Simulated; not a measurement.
# A free layer of Zr2NO2

The task, for Zr2NO2: apply electric fields across it.

Computed with an electronic-structure code (DFT PBE+D3(BJ), scalar-relativistic, plane waves, PAW, unless a step's input says otherwise).

### Step 1. The starting structure

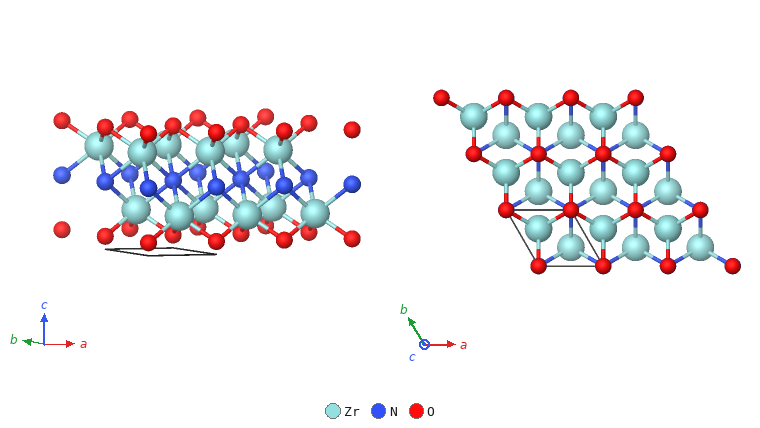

The starting structure, seen from the side (left, normal up) and from above (right) (zirconium light teal, nitrogen blue, oxygen red; 3×3 surface cells (two deep in side views), with atoms on the cell's edges repeated; the outline under the slab is one cell, and the vacuum is left out).

Structure file:

```cif
data_structure
_symmetry_space_group_name_H-M 'P-3m1'
_symmetry_Int_Tables_number 164
_cell_length_a 3.1571
_cell_length_b 3.1571
_cell_length_c 34.0000
_cell_angle_alpha 90.000
_cell_angle_beta 90.000
_cell_angle_gamma 120.000
_cell_volume 293.48
loop_
_atom_site_label
_atom_site_type_symbol
_atom_site_symmetry_multiplicity
_atom_site_Wyckoff_symbol
_atom_site_fract_x
_atom_site_fract_y
_atom_site_fract_z
_atom_site_occupancy
Zr1 Zr 2 d 0.33333 0.66667 0.54215 1
N1 N 1 b 0.00000 0.00000 0.50000 1
O1 O 2 c 0.00000 0.00000 0.57420 1
```

The sheet was relaxed beforehand at this level: -9894.1973 eV a cell, work function 6.33 eV.

### Step 2. Electric field, +0.10 V/Å

Along c the cell is not periodic, so the sheet has no images above or below.

File input.yaml:

```yaml
crystal:
  lattice:
    - [3.1570600368, 0.0, 0.0]
    - [-1.5785300184, 2.7340941931, 0.0]
    - [0.0, 0.0, 34.0]
  atoms:
    - { symbol: Zr, position: [0.3333333333, 0.6666666667, 0.5421529476] }
    - { symbol: Zr, position: [0.6666666667, 0.3333333333, 0.4578470524] }
    - { symbol: "N", position: [0.0, 0.0, 0.5] }
    - { symbol: O, position: [0.0, 0.0, 0.5742033189] }
    - { symbol: O, position: [0.0, 0.0, 0.4257966811] }
  periodic: [true, true, false]
basis:
  ecutwfc: 420
kpoints:
  mp_grid: { grid: [15, 15, 1] }
  band_path:
    path:
      - [0, 0, 0]
      - [0.5, 0, 0]
      - [0.333333333333, 0.333333333333, 0]
      - [0, 0, 0]
    npoints: 8
hamiltonian:
  xc: pbe
  dispersion: d3bj
scf:
  occupations: { method: gaussian, width: 0.1 }
output:
  forces: true
  stress: true
  eigenvalues: true
efield:
  axis: 3
  amplitude: 0.1
```

The program printed:

```text
Warning: RAYON_NUM_THREADS=1 ignored (pool sized by the plan → 1); use --threads N
Engine: dft, aarch64-unknown-linux-gnu
Pseudopotentials: kind: paw
Pseudopotential: Zr, paw, valence charge 12, recommended cutoff 420 eV (normal), Zr.paw
Pseudopotential: N, paw, valence charge 5, recommended cutoff 420 eV (normal), N.paw
Pseudopotential: O, paw, valence charge 6, recommended cutoff 420 eV (normal), O.paw
Functional definition: PBE
  parameter kappa = 0.804
  parameter beta = 0.06672455060314922
  exchange = pbe_x(kappa = kappa, mu = beta*pi^2/3)
  correlation = pbe_c(beta = beta)
Crystal: 5 atoms, lattice volume = 293.478 Å³
Basis set: ecut = 420 eV, 5681 PW (Γ), exchange–correlation on 48×48×480 points (8 copies of the dense FFT grid, shifted against one another)
Bands: 26, of which v1, the nominal top of the filled ones, is band 21 counted from 1 (20 counted from 0)
Symmetry: 6 space group operations
k-points: 27 of 225 (time reversal used)
Non-local potential: Zr, projectors of the file, l = 0: 3, l = 1: 2, l = 2: 2, l = 3: 2
Non-local potential: N, projectors of the file, l = 0: 2, l = 1: 2, l = 2: 1
Non-local potential: O, projectors of the file, l = 0: 2, l = 1: 2, l = 2: 1
PAW form: soft (Blöchl's): semilocal exchange-correlation on the pseudo side does not see the compensation charge
PAW one-centre angular grid: Zr, 590 points (default); XC on 64 Gauss nodes
PAW one-centre angular grid: N, 110 points (default); XC on 64 Gauss nodes
PAW one-centre angular grid: O, 110 points (default); XC on 64 Gauss nodes
Initial density: superposition of atomic densities (neutral atoms: chi_scale 0, normalization atom, screened)
Initial wavefunctions: pseudopotential atomic-orbital guess
Functional: x = pbe(κ = 0.804, μ = 0.2195149727645171), c = pbe(β = 0.06672455060314922)
SCF iter   1: F=—  HF=-9900.277221 eV  |F-HF|=—  |Δ(HF+E_count)|=         —  Δρ=8.05e-2  dr2=2.34e1  ethr=3.10e-3  p=0.033 e·Å  V_vac-E_F(+/−)=8.77/7.63 eV  ⟨swp⟩=10.1  Hψ=5047  notcnv=0
efield: sawtooth ramp at fractional position 0.7794 (placed from the atoms, in the widest stretch of the axis that holds none; the zero of the levels goes with the place), width 0.4412; the density the first Hamiltonian is built on has a dipole p = 0.033 e·Å; `efield.dipole_correction` is off, so that where the cell repeats along the axis the dipole's images put a field D = 2.05e-2 V/Å through it; the planar-averaged density in the ramp window peaks in size at 2.2e-6 e/Å³
preconditioner: auto → LDOS  [metal: Δε(μ)=0.026 eV  Ē_g=12.149 eV  σ=0.100 eV  W_gap=0.15  n_scr=20 (ndim 8)  ℏωp=10.8 eV  f_vac=0.749  D(μ)=2.93/eV (n_scr^D=14)  β→1.0]
SCF iter   2: F=—  HF=-9898.429793 eV  |F-HF|=—  |Δ(HF+E_count)|=    1.85e0  Δρ=9.04e-2  dr2=2.31e1  ethr=3.10e-3  p=0.027 e·Å  V_vac-E_F(+/−)=4.78/3.51 eV  ⟨swp⟩=6.4  Hψ=2533  notcnv=0  defer=31
SCF iter   3: F=—  HF=-9894.261285 eV  |F-HF|=—  |Δ(HF+E_count)|=    4.17e0  Δρ=1.31e-2  dr2=6.71e-1  ethr=3.10e-3  p=0.030 e·Å  V_vac-E_F(+/−)=6.52/5.31 eV  ⟨swp⟩=5.3  Hψ=2453  notcnv=0  defer=29
SCF iter   4: F=—  HF=-9894.245624 eV  |F-HF|=—  |Δ(HF+E_count)|=   1.57e-2  Δρ=5.86e-3  dr2=1.62e-1  ethr=1.64e-3  p=0.028 e·Å  V_vac-E_F(+/−)=6.74/5.49 eV  ⟨swp⟩=4.0  Hψ=1753  notcnv=0  defer=31
SCF iter   5: F=—  HF=-9894.207729 eV  |F-HF|=—  |Δ(HF+E_count)|=   3.79e-2  Δρ=1.73e-3  dr2=2.15e-2  ethr=3.95e-4  p=0.029 e·Å  V_vac-E_F(+/−)=6.77/5.53 eV  ⟨swp⟩=3.6  Hψ=1587  notcnv=0  defer=31
SCF iter   6: F=—  HF=-9894.207661 eV  |F-HF|=—  |Δ(HF+E_count)|=   6.83e-5  Δρ=8.58e-4  dr2=2.40e-3  ethr=5.23e-5  p=0.029 e·Å  V_vac-E_F(+/−)=6.89/5.67 eV  ⟨swp⟩=3.5  Hψ=1546  notcnv=0  defer=31
SCF iter   7: F=—  HF=-9894.207432 eV  |F-HF|=—  |Δ(HF+E_count)|=   2.28e-4  Δρ=3.68e-4  dr2=3.34e-4  ethr=5.86e-6  p=0.029 e·Å  V_vac-E_F(+/−)=6.91/5.68 eV  ⟨swp⟩=3.3  Hψ=1565  notcnv=0  defer=30
SCF iter   8: F=—  HF=-9894.207480 eV  |F-HF|=—  |Δ(HF+E_count)|=   4.80e-5  Δρ=1.19e-4  dr2=5.89e-5  ethr=8.15e-7  p=0.029 e·Å  V_vac-E_F(+/−)=6.91/5.68 eV  ⟨swp⟩=3.4  Hψ=1633  notcnv=0  defer=30
SCF iter   9: F=—  HF=-9894.207383 eV  |F-HF|=—  |Δ(HF+E_count)|=   9.74e-5  Δρ=3.72e-5  dr2=3.60e-6  ethr=1.44e-7  p=0.029 e·Å  V_vac-E_F(+/−)=6.91/5.68 eV  ⟨swp⟩=3.3  Hψ=1540  notcnv=0  defer=30
SCF iter  10: F=—  HF=-9894.207385 eV  |F-HF|=—  |Δ(HF+E_count)|=   2.13e-6  Δρ=7.77e-6  dr2=1.49e-7  ethr=8.79e-9  p=0.029 e·Å  V_vac-E_F(+/−)=6.91/5.68 eV  ⟨swp⟩=3.9  Hψ=1562  notcnv=0  defer=30
SCF iter  11: F=-9894.207386 eV  HF=-9894.207386 eV  |F-HF|=1.84e-7  |Δ(HF+E_count)|=   1.00e-6  Δρ=3.41e-6  dr2=3.17e-8  ethr=2.44e-10  p=0.029 e·Å  V_vac-E_F(+/−)=6.91/5.68 eV  ⟨swp⟩=21.1  Hψ=5307  notcnv=0
SCF 1 converged in 11 iterations: F = -9894.207386 eV  dr2 = 3.17e-8
NSCF: frozen V_eff on 25 k-points
efield: sawtooth ramp at fractional position 0.7794 (kept from the solve that this one continues, or follows in the run), width 0.4412; the density the first Hamiltonian is built on has a dipole p = 0.029 e·Å; `efield.dipole_correction` is off, so that where the cell repeats along the axis the dipole's images put a field D = 1.78e-2 V/Å through it; the planar-averaged density in the ramp window peaks in size at 2.6e-6 e/Å³
SCF converged after 11 iterations
Free energy (F): -9894.207386 eV
Harris-Foulkes:  -9894.207386 eV  (|F-HF|=1.84e-7)
Internal energy: -9894.190021 eV  (E = F + TS)
E sigma→0 (E₀):  -9894.198704 eV
Entropy (-TS):   -0.017365 eV (-3.473 meV/atom)
Fermi energy:    -6.329584 eV
Dipole field:    D = 0.017729 V/Å  (p = 0.028754 e·Å, saw-weighted)
Work function:   not extracted (applied field tilts the vacuum); planar V_es + V_field profile in the machine report
Levels:          The Fermi level and band energies are counted from a zero that moves with the ramp; work functions are not
--- Per-component energies (eV) ---
  E_band       = -953.605229
  E_kinetic    = 1152.665524
  E_local      = -114925.196154  (includes V_loc(G=0)·N_el)
  E_nonlocal   = 295.555728
  E_hartree    = 56711.487330
  E_xc         = -534.818571
  E_vxc        = -651.580902  (∫ρ·V_xc dr)
  E_paw        = -6349.021216  (= ΣΔE_a)
  E_vpaw       = -248.018032  (= ΣTr[D̂ρ^β])
  E_aug_tail   = 0.004998  (compensation charges beyond the density's cutoff)
  E_efield     = -0.002875  (sawtooth field / dipole correction)
  E_vefield    = -0.002875  (∫n·V_field dr)
  E_ewald      = 53756.253832
  E_disp       = -1.118617  (pairwise vdW)
  E_smearing   = -0.017365  (= −TS)
  E_closure    = -0.000000  (closes the sum)
  Σ components = -9894.207386   (vs F -9894.207386, Δ=0.00e0)
--- Forces (eV/Å), atoms counted from 1 ---
  atom   1  Zr     0.00000000     0.00000000     0.04275031
  atom   2  Zr     0.00000000    -0.00000000     0.04481401
  atom   3  N     -0.00000000     0.00000000    -0.01596028
  atom   4  O      0.00000000     0.00000000    -0.03436618
  atom   5  O      0.00000000    -0.00000000    -0.03720558
  max |Σ_I F_I| component: 3.23e-5 eV/Å
--- 2D stress c σ (N/m, compression-positive) ---
        0.014198      -0.000000       0.000000
       -0.000000       0.014198       0.000000
        0.000000       0.000000       0.000000
  P = ½ c Tr σ = 0.0142 N/m
--- Band table (eV; the first three rows and the last of 27) ---
  k-point 0: bands = ["-55.4680", "-55.4270", "-33.9219", "-33.5044", "-33.0999", "-33.0999", "-33.0782", "-33.0782", "-24.5183", "-24.3011", "-20.3681", "-12.4526", "-10.7648", "-10.7340", "-10.7340", "-10.6278", "-10.6278", "-9.1890", "-9.1890", "-7.8988", "-4.3127", "-4.1108", "-4.1108", "-3.9014", "-3.4015", "-2.4319"]
  k-point 1: bands = ["-55.4620", "-55.4218", "-33.9046", "-33.5043", "-33.1494", "-33.1332", "-33.1123", "-33.0860", "-24.4786", "-24.2823", "-20.3761", "-12.3886", "-10.9008", "-10.6933", "-10.6793", "-10.6275", "-10.5973", "-9.2872", "-9.2570", "-7.8875", "-4.7014", "-4.3153", "-4.0717", "-3.4045", "-3.1683", "-2.3905"]
  k-point 2: bands = ["-55.4449", "-55.4071", "-33.8552", "-33.5204", "-33.3062", "-33.2484", "-33.1457", "-33.1095", "-24.3765", "-24.2339", "-20.3937", "-12.2224", "-11.1398", "-10.8447", "-10.5427", "-10.5091", "-10.4398", "-9.5371", "-9.4225", "-7.8822", "-5.3312", "-4.3934", "-3.9511", "-3.1606", "-2.5618", "-2.0830"]
  k-point 26: bands = ["-55.3012", "-55.2973", "-34.1307", "-33.9897", "-33.7554", "-33.7519", "-33.3301", "-33.3246", "-24.0098", "-23.9714", "-20.2207", "-11.9665", "-11.9549", "-11.1581", "-10.4954", "-10.4916", "-9.5640", "-9.5216", "-9.5037", "-8.3317", "-5.6990", "-5.6927", "-3.1419", "-3.1285", "-1.7010", "-0.6110"]
```

Run time: 38 s. Hardware: 1 thread of an Arm CPU, shared host; peak memory 0.51 GiB.

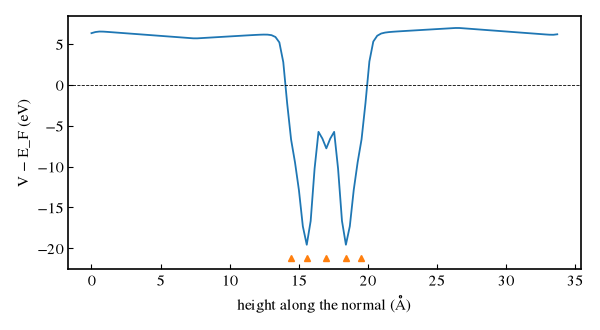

Plane-averaged electrostatic potential energy of an electron across the stack, counted from the Fermi level; triangles mark the atomic planes.

bands.tsv at the labelled points (eV, zero at the Fermi level; the bands nearest the Fermi level):

| point | band 17 | band 18 | band 19 | band 20 | band 21 | band 22 | band 23 | band 24 |
| --- | --- | --- | --- | --- | --- | --- | --- | --- |
| Γ | -4.30 | -2.86 | -2.86 | -1.57 | 2.02 | 2.22 | 2.22 | 2.43 |
| M | -3.83 | -3.69 | -2.66 | -1.66 | -0.06 | 1.69 | 3.88 | 4.29 |
| K | -3.23 | -3.19 | -3.17 | -2.00 | 0.63 | 0.64 | 3.19 | 3.20 |
| Γ | -4.30 | -2.86 | -2.86 | -1.57 | 2.02 | 2.22 | 2.22 | 2.43 |

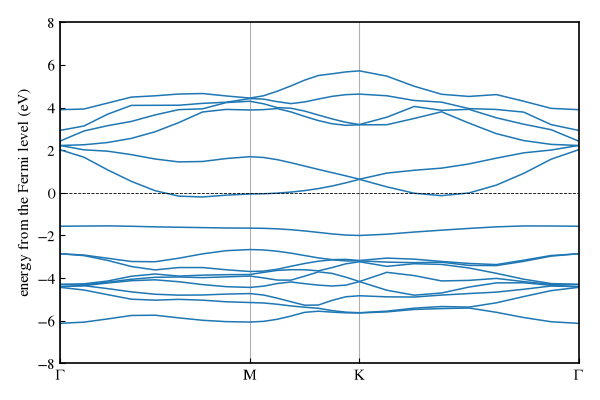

Bands along the path. 11 bands lie wholly below the window drawn.

### Step 3. Electric field, +0.20 V/Å

Changes to input.yaml since step 2:

```diff
@@ -34,2 +34,2 @@
   axis: 3
-  amplitude: 0.1
+  amplitude: 0.2
```

The program printed, cut to the lines that bear on the results:

```text
Warning: RAYON_NUM_THREADS=1 ignored (pool sized by the plan → 1); use --threads N
[...]
[... 5 set-up lines as earlier in the session ...]
[...]
Crystal: 5 atoms, lattice volume = 293.478 Å³
Basis set: ecut = 420 eV, 5681 PW (Γ), exchange–correlation on 48×48×480 points (8 copies of the dense FFT grid, shifted against one another)
Bands: 26, of which v1, the nominal top of the filled ones, is band 21 counted from 1 (20 counted from 0)
[... 1 set-up line as earlier in the session ...]
k-points: 27 of 225 (time reversal used)
[...]
Levels:          The Fermi level and band energies are counted from a zero that moves with the ramp; work functions are not
[...]
--- Forces (eV/Å), atoms counted from 1 ---
  atom   1  Zr     0.00000000     0.00000000     0.08685212
  atom   2  Zr     0.00000000    -0.00000000     0.08824927
  atom   3  N     -0.00000000     0.00000000    -0.03192023
  atom   4  O     -0.00000000     0.00000000    -0.06973197
  atom   5  O      0.00000000    -0.00000000    -0.07339042
[...]
--- 2D stress c σ (N/m, compression-positive) ---
        0.021692       0.000000       0.000000
        0.000000       0.021692       0.000000
        0.000000       0.000000       0.000000
  P = ½ c Tr σ = 0.0217 N/m
--- Band table (eV; the first three rows and the last of 27) ---
  k-point 0: bands = ["-55.4694", "-55.4279", "-33.9230", "-33.5054", "-33.1015", "-33.1015", "-33.0788", "-33.0788", "-24.5218", "-24.2999", "-20.3692", "-12.4540", "-10.7658", "-10.7381", "-10.7381", "-10.6261", "-10.6261", "-9.1901", "-9.1901", "-7.8999", "-4.3146", "-4.1119", [...]
[...]
```

Wall time 38 s (1 thread of an Arm CPU, shared host); peak memory 0.51 GiB.

### Step 4. Electric field, -0.20 V/Å

Changes to input.yaml since step 3:

```diff
@@ -34,2 +34,2 @@
   axis: 3
-  amplitude: 0.2
+  amplitude: -0.2
```

The program printed, cut to the lines that bear on the results:

```text
[...]
NSCF: frozen V_eff on 25 k-points
[...]
SCF converged after 11 iterations
Free energy (F): -9894.211709 eV
[...]
E sigma→0 (E₀):  -9894.203025 eV
Entropy (-TS):   -0.017367 eV (-3.473 meV/atom)
Fermi energy:    -6.330653 eV
Dipole field:    D = -0.035459 V/Å  (p = -0.057510 e·Å, saw-weighted)
Work function:   not extracted (applied field tilts the vacuum); planar V_es + V_field profile in the machine report
Levels:          The Fermi level and band energies are counted from a zero that moves with the ramp; work functions are not
[...]
--- Forces (eV/Å), atoms counted from 1 ---
  atom   1  Zr     0.00000000     0.00000000    -0.08825268
  atom   2  Zr    -0.00000000    -0.00000000    -0.08686103
  atom   3  N      0.00000000    -0.00000000     0.03192661
  atom   4  O      0.00000000     0.00000000     0.07342984
  atom   5  O      0.00000000    -0.00000000     0.06969648
[...]
--- 2D stress c σ (N/m, compression-positive) ---
        0.021769       0.000000       0.000000
        0.000000       0.021769       0.000000
        0.000000       0.000000       0.000000
  P = ½ c Tr σ = 0.0218 N/m
--- Band table (eV; the first three rows and the last of 27) ---
  k-point 0: bands = ["-55.4693", "-55.4278", "-33.9230", "-33.5054", "-33.1015", "-33.1015", "-33.0787", "-33.0787", "-24.5217", "-24.2999", "-20.3692", "-12.4540", "-10.7658", "-10.7380", "-10.7380", "-10.6260", "-10.6260", "-9.1900", "-9.1900", "-7.8999", "-4.3145", "-4.1118", [...]
[...]
```

Run time: 38 s. Hardware: 1 thread of an Arm CPU, shared host; peak memory 0.51 GiB.

### Step 5. Electric field, +0.35 V/Å

Changes to input.yaml since step 4:

```diff
@@ -34,2 +34,2 @@
   axis: 3
-  amplitude: -0.2
+  amplitude: 0.35
```

The program printed, cut to the lines that bear on the results:

```text
[...]
NSCF: frozen V_eff on 25 k-points
[...]
SCF converged after 12 iterations
Free energy (F): -9894.223597 eV
[...]
E sigma→0 (E₀):  -9894.214911 eV
Entropy (-TS):   -0.017371 eV (-3.474 meV/atom)
Fermi energy:    -6.333463 eV
Dipole field:    D = 0.062133 V/Å  (p = 0.100771 e·Å, saw-weighted)
Work function:   not extracted (applied field tilts the vacuum); planar V_es + V_field profile in the machine report
Levels:          The Fermi level and band energies are counted from a zero that moves with the ramp; work functions are not
[...]
--- Forces (eV/Å), atoms counted from 1 ---
  atom   1  Zr     0.00000000     0.00000000     0.15344443
  atom   2  Zr     0.00000000    -0.00000000     0.15309437
  atom   3  N     -0.00000000     0.00000000    -0.05601698
  atom   4  O      0.00000000     0.00000000    -0.12204043
  atom   5  O      0.00000000    -0.00000000    -0.12844472
[...]
--- 2D stress c σ (N/m, compression-positive) ---
        0.043188      -0.000000       0.000000
       -0.000000       0.043188       0.000000
        0.000000       0.000000       0.000000
  P = ½ c Tr σ = 0.0432 N/m
--- Band table (eV; the first three rows and the last of 27) ---
  k-point 0: bands = ["-55.4727", "-55.4297", "-33.9258", "-33.5078", "-33.1054", "-33.1054", "-33.0801", "-33.0801", "-24.5309", "-24.2965", "-20.3719", "-12.4577", "-10.7686", "-10.7483", "-10.7483", "-10.6215", "-10.6215", "-9.1926", "-9.1926", "-7.9026", "-4.3195", "-4.1145", [...]
[...]
```

Wall time 40 s (1 thread of an Arm CPU, shared host); peak memory 0.51 GiB.

### Step 6. Response to the field

Atoms are held; energies count from the sheet without a field.

```tsv
field (V/Å)	gap	ΔE (meV/cell)	largest force (eV/Å)
0	none (metal or semimetal)	0	0.001
-0.20	none (metal or semimetal)	-5.8	0.088
+0.10	none (metal or semimetal)	-1.4	0.045
+0.20	none (metal or semimetal)	-5.8	0.088
+0.35	none (metal or semimetal)	-17.6	0.153
```

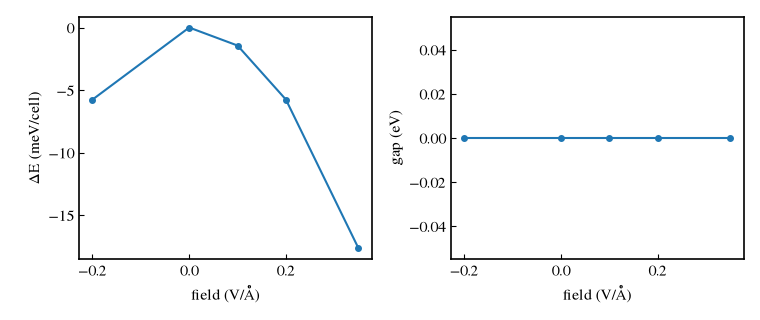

Energy and gap against the field.

### Step 7. Summary of results

| quantity | value |
| --- | --- |
| gap at +0.35 V/Å | none (metal or semimetal) |

What this shows: At +0.35 V/Å the gap is none (metal or semimetal), against none (metal or semimetal) without a field, and the energy moves by -17.6 meV a cell. Spin polarisation was off, and a magnetic state may lie lower.
